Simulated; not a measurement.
# ZrB2: the cost of one run

Program: an electronic-structure code. Level of theory: DFT PBE, scalar-relativistic, plane waves, PAW, unless a step names another level. These are calculated values, not measurements.

9 further runs of the same task are left out: 1 that didn't finish, 8 set aside as unsound or not needed. Runs told in other sessions of the task aren't counted.

### Step 1. Plan

Pauling electronegativities: Zr 1.33, B 2.04 (spread 0.71). No set of common oxidation states balances it. Tabulated atomic sizes suggest about 10 Å³/atom. 23 candidates were drawn, by swapping species into database cells of other compounds, at random by space group and Wyckoff sites, or by hand, as the table says:

| name | made from | space group no. | Wyckoff sites | atoms (primitive cell) | V (Å³/atom) |
| --- | --- | --- | --- | --- | --- |
| c01 | random | 191 | Zr 2c; B 2d, 2e | 6 | 11.4 |
| c02 | built by hand: OsB2 | 59 | Zr 2a; B 4e | 6 | 10.3 |
| c03 | database cell of NaO2 | 58 | Zr 2a; B 4g | 6 | 11.3 |
| c04 | database cell of VH2 | 225 | Zr 4a; B 8c | 3 | 8.7 |
| c05 | random | 123 | Zr 1d; B 1b, 1a | 3 | 11.2 |
| c06 | database cell of TiS2 | 12 | Zr 2a; B 4i | 3 | 14.4 |
| c07 | built by hand: ReB2 | 194 | Zr 2c; B 4f | 6 | 10.3 |
| c08 | database cell of Hg2Pt | 123 | Zr 1a; B 2e | 3 | 10.4 |
| c09 | built by hand: MoB2 (rhombohedral) | 166 | Zr 6c; B 6c, 6c | 6 | 10.3 |
| c10 | built by hand: alpha-ThSi2 | 141 | Zr 4a; B 8e | 6 | 10.3 |
| c11 | database cell of MgGa2 | 63 | Zr 4c; B 8g | 6 | 11.6 |
| c12 | random | 123 | Zr 1c; B 1b, 1a | 3 | 11.8 |
| c13 | random | 55 | Zr 2d; B 4h | 6 | 12.9 |
| c14 | database cell of ZrH2 | 139 | Zr 2a; B 4d | 3 | 9.1 |
| c15 | built by hand: AlB2 | 191 | Zr 1a; B 2d | 3 | 10.3 |
| c16 | database cell of YbAg2 | 74 | Zr 4e; B 8h | 6 | 11.5 |
| c17 | random | 191 | Zr 1a; B 2d | 3 | 11.4 |
| c18 | random | 70 | Zr 8a; B 16g | 6 | 12.3 |
| c19 | random | 59 | Zr 2a; B 2b, 2b | 6 | 11.8 |
| c20 | database cell of TbFe2 | 227 | Zr 8a; B 16d | 6 | 10.9 |
| c21 | random | 191 | Zr 1b; B 2d | 3 | 10.7 |
| c22 | database cell of MgGa2 | 63 | Zr 4c; B 4c, 4c | 6 | 11.5 |
| c23 | random | 191 | Zr 1a; B 2c | 3 | 13.0 |

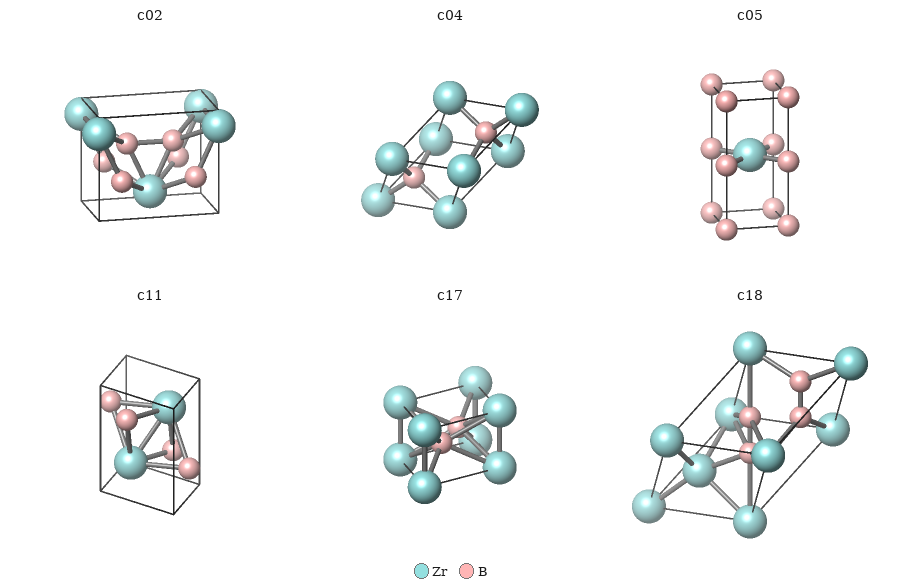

Some of the candidates, one cell each (zirconium light teal, boron pink).

### Step 2. Screening run of c03

File input.yaml:

```yaml
crystal:
  lattice:
    - [4.01647213, 0.0, 0.0]
    - [0.0, 5.22329912, 0.0]
    - [0.0, 0.0, 3.24334826]
  atoms:
    - { symbol: Zr, position: [0.0, 0.0, 0.0] }
    - { symbol: Zr, position: [0.5, 0.5, 0.5] }
    - { symbol: B, position: [0.12, 0.43000001, 0.0] }
    - { symbol: B, position: [0.88, 0.56999999, 0.0] }
    - { symbol: B, position: [0.62, 0.06999999, 0.5] }
    - { symbol: B, position: [0.38, 0.93000001, 0.5] }
basis:
  ecutwfc: 420
kpoints:
  mp_grid: { grid: [4, 3, 5] }
hamiltonian:
  xc: pbe
scf:
  occupations: { method: gaussian, width: 0.2 }
  lower_state_search: "off"
output:
  forces: true
  stress: true
  eigenvalues: true
relax:
  adjacent_minimum: "off"
  f_tol: 0.08
  max_steps: 16
  cell: { stress_tol: 0.8 }
```

The run is started by

```bash
$ dft run input.yaml --threads 1 --pin off --max-ram 2560MiB --backend cpu --events-out ev --progress --plain --runs-dir out
```

What time and memory should one allow on 1 thread of Arm Neoverse V2, shared host?

About 27 s, with a peak of 0.34 GiB.
